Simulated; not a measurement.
A series of calculations on Ge2H5OClF2

## 1. Relaxation

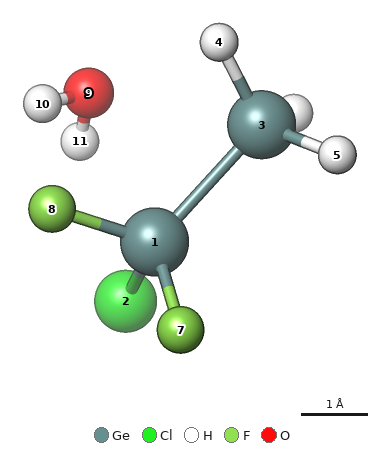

Ge2H5OClF2, before the relaxation. A ball-and-stick model, seen at a tilt.

The run was meant to prepare an end point of a later path (reaction) calculation, from a guessed geometry; whether the relaxed structure still is that end point isn't judged here.

Theory: RKS PBE/def2-SVP.

Input file:
```yaml
crystal:
  periodic: [false, false, false]
  atoms:
    - { symbol: Ge, position_ang: [-0.011867, 0.171626, -0.051453] }
    - { symbol: Cl, position_ang: [-0.245644, 0.523714, 2.117808] }
    - { symbol: Ge, position_ang: [2.288884, 0.073774, -0.865302] }
    - { symbol: H, position_ang: [2.51202, -1.290206, -1.542108] }
    - { symbol: H, position_ang: [2.431528, 1.21457, -1.905515] }
    - { symbol: H, position_ang: [3.227735, 0.319963, 0.329692] }
    - { symbol: F, position_ang: [-1.011207, 1.394202, -0.809503] }
    - { symbol: F, position_ang: [-0.915988, -1.31371, -0.349808] }
    - { symbol: O, position_ang: [1.398935, -2.13928, 1.148456] }
    - { symbol: H, position_ang: [0.59787, -2.537991, 0.749282] }
    - { symbol: H, position_ang: [1.028934, -1.703762, 1.959651] }
basis:
  gaussian: { orbitals: def2-SVP }
hamiltonian:
  xc: pbe
relax:
  f_tol: 0.03
  max_steps: 50
```

Command:
```bash
dft run input.yaml --threads 4 --pin off --max-ram 5120MiB --backend cpu --events-out ev --progress --plain --runs-dir out
```

Where does the relaxation end?

The largest move after the best rigid fit is that of F7, 0.12 Å. By element the largest moves are F 0.12 Å, O 0.11 Å, H 0.10 Å, Ge 0.08 Å, Cl 0.07 Å. Some distances before and after: Ge1–O9 2.961 → 2.771 Å, Ge1–Cl2 2.210 → 2.186 Å, O9–H11 0.992 → 0.978 Å, Ge1–Ge3 2.442 → 2.435 Å. Bond angles that change, for instance: Ge3–Ge1–F7 114.9° → 112.1°, F7–Ge1–F8 102.8° → 100.7°, Ge3–Ge1–F8 113.1° → 115.2°. After 6 accepted moves (7 points after the start) the energy has fallen by 0.028 eV. Largest force component: 0.47 eV/Å at the start, 0.024 eV/Å at the end. The line search rejected the trial step at point 1 of the run, counted from 0.

Step by step:

```tsv
step	E − E(0), eV	largest force component, eV/Å	note
0	0.0000	0.4688	
1	0.0114	0.9906	rejected
2	-0.0165	0.4995	
3	-0.0216	0.2186	
4	-0.0261	0.1585	
5	-0.0277	0.0980	
6	-0.0281	0.0311	
7	-0.0283	0.0240
```

The structure at the end:

```xyz
11

Ge    0.0220    0.1108   -0.0131
Cl   -0.2548    0.5900    2.1018
Ge    2.2996    0.0893   -0.8744
H     2.4931   -1.2499   -1.6147
H     2.4509    1.2849   -1.8497
H     3.2482    0.2387    0.3313
F    -0.9852    1.2843   -0.8428
F    -0.9032   -1.3736   -0.2931
O     1.3427   -2.0540    1.1038
H     0.5291   -2.4677    0.7468
H     1.0587   -1.7400    1.9853
```

The end point in the same view:

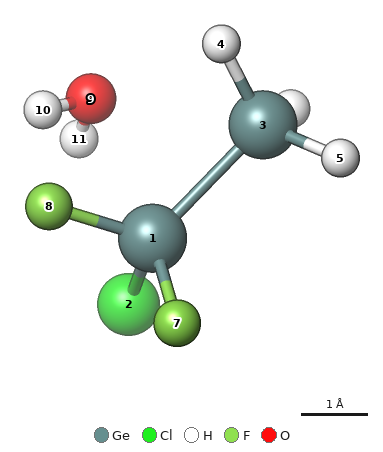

Limits of the set-up: the start holds two separate molecules, 2.2 Å apart at their closest, whose relative position is a soft coordinate and is computed without a dispersion correction.

## 2. Relaxation

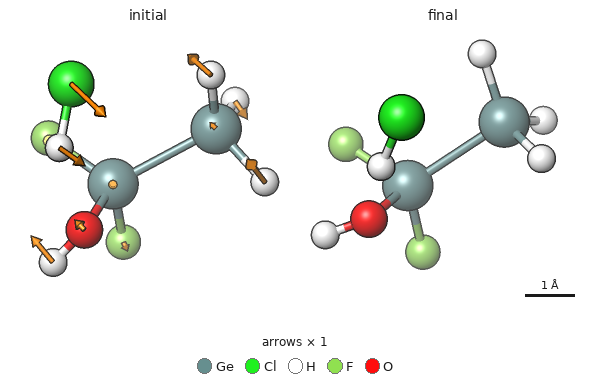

The structure of Ge₂H₅OClF₂ before (left) and after (right) a relaxation, at one scale. The orange arrows give the displacements, at their true length.

A ball-and-stick model, seen from a free direction.

The run was meant to prepare an end point of a later path (reaction) calculation, from a guessed geometry; whether the relaxed structure still is that end point isn't judged here.

These are results of RKS PBE/def2-SVP, not measurements. Set-up: no spin polarisation; force threshold 0.03 eV/Å; at most 50 steps.

Question: What changed between the two?

Answer: The energy falls by 17.3 kJ/mol in 15 accepted moves (17 points after the start). Largest force component: 0.86 eV/Å at the start, 0.022 eV/Å at the end. The line search rejected the trial steps at points 13, 16 of the run, counted from 0. The largest move after the best rigid fit is that of the Cl atom, 1.25 Å. By element the largest moves are Cl 1.25 Å, H 0.91 Å, F 0.44 Å, O 0.33 Å, Ge 0.20 Å. Near-neighbour distances that change, for instance: Cl–Ge 3.425 → 3.808 Å, Ge–O 1.782 → 1.810 Å, F–Ge 1.761 → 1.753 Å, Cl–H 1.341 → 1.334 Å. Bond angles that change, for instance: Ge–Ge–F 107.8° → 113.6°, F–Ge–O 108.4° → 104.9°, Ge–Ge–H 111.3° → 107.9°. Among other motions, groups turn about Ge–O by about 30°.

Limits of the set-up: the start holds two separate molecules, 2.2 Å apart at their closest, whose relative position is a soft coordinate and is computed without a dispersion correction.

## 3. Path

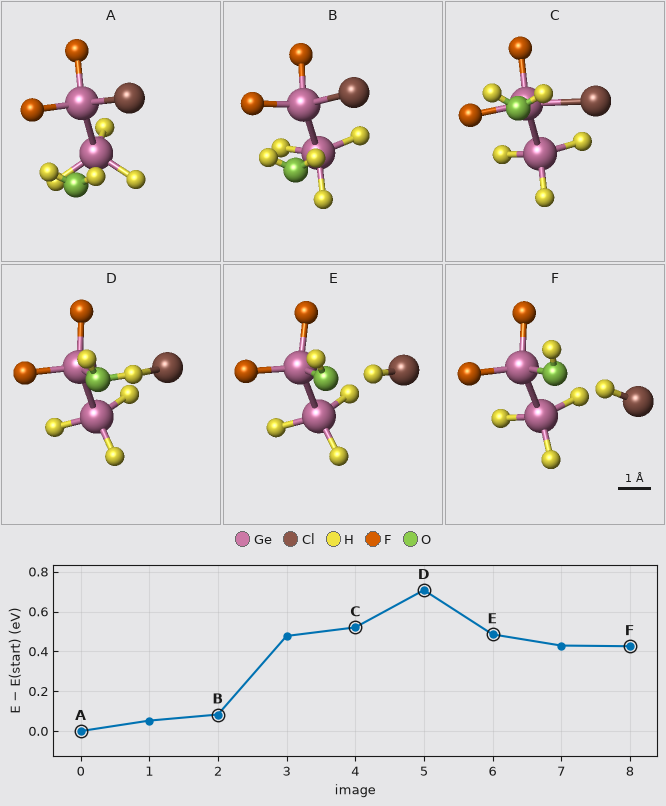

NEB run on Ge2H5OClF2. Images are numbered from 0 (start) to 8 (end). Frames A to F are images 0, 2, 4, 5, 6, 8. The picture is a ball-and-stick view, seen from a free direction.

The calculation used an electronic-structure code, RKS PBE/def2-SVP. Settings: 7 movable images; climbing image; force threshold 0.05 eV/Å; iteration limit 60; starting path through a guess of the saddle point.

Read off the barrier and say what moves.

The highest point, image 5, lies 0.71 eV above the start and 0.28 eV above the end; the end is at +0.43 eV relative to the start. Breaking: Cl–Ge (2.19 → 3.81 Å), H–O (0.98 → 1.72 Å). Forming: Cl–H (2.68 → 1.33 Å), Ge–O (2.77 → 1.81 Å). The band converged in 23 iterations. The largest component of the band force went from 9.8 to 0.048 eV/Å. The climbing image converged on the top of the path. Its vibrational analysis gives one imaginary mode (215i cm⁻¹), as a transition state must have.

Cost: 5.2 min on 4 threads of Arm Neoverse V1 (shared host), peak memory 0.25 GiB.
